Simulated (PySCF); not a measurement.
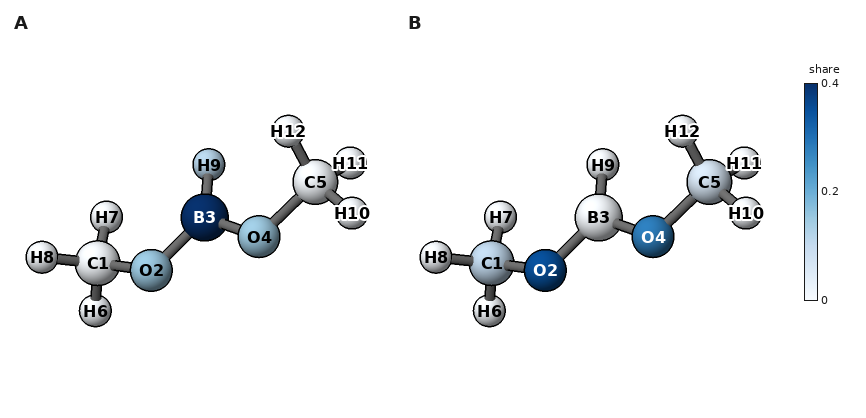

Each panel colours the atoms by their Löwdin share in one orbital (up to four of the largest shares; other atoms are shown as zero). Geometry: a frame of a GFN2-xTB molecular-dynamics simulation, not a minimum. Method: PBE0/def2-SVPD (PySCF 2.14.0).

The panels show the HOMO, LUMO, in some order. Which is which?

A: LUMO, 0.30 eV; B3 0.40, O2 0.15, O4 0.15, H9 0.12
B: HOMO, −8.07 eV; O2 0.35, O4 0.28, C1 0.10, C5 0.06

Cost: the TDDFT PBE0/def2-SVPD run behind this (12 atoms in its input) took 33 s on one thread (processor not recorded).
